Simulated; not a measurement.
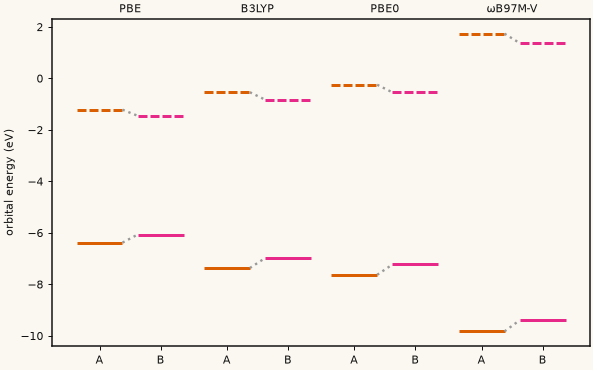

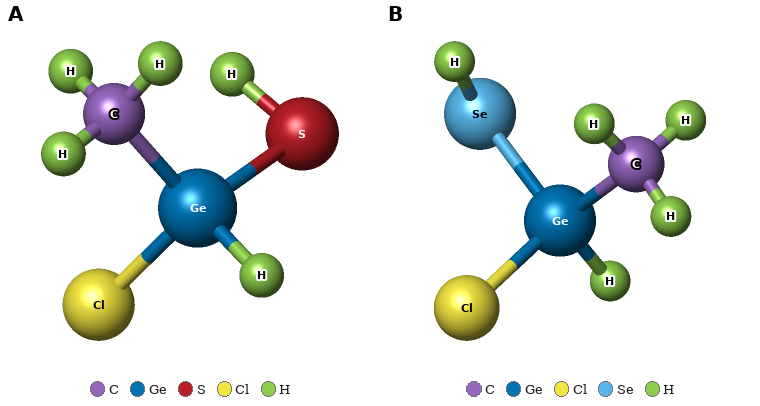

One change: A, CH₅ClGeS (SMILES [CH3][Ge@H]([SH])[Cl]), becomes B, CH₅ClGeSe (SMILES [CH3][Ge@@H]([Cl])[SeH]). SH on Ge is replaced by SeH. HOMO (solid) and LUMO (dashed) computed in def2-TZVPP at PBE0-D4/def2-TZVP geometries, both minima by their frequencies, gas phase. Empty levels above zero depend strongly on the basis.

**What does the change do to HOMO and LUMO?**

PBE: the HOMO rises by 0.32 eV, the LUMO falls by 0.24 eV, and the separation goes from 5.16 to 4.61 eV. B3LYP: the HOMO rises by 0.39 eV, the LUMO falls by 0.29 eV, and the separation goes from 6.83 to 6.15 eV. PBE0: the HOMO rises by 0.40 eV, the LUMO falls by 0.30 eV, and the separation goes from 7.38 to 6.68 eV. ωB97M-V: the HOMO rises by 0.44 eV, the LUMO falls by 0.37 eV, and the separation goes from 11.56 to 10.76 eV.

**Do the functionals agree on the effect?**

They agree on the direction for both levels; the HOMO shift lies between 0.32 and 0.44 eV and the LUMO shift between −0.37 and −0.24 eV, while the separations themselves differ by up to 6.4 eV between functionals.
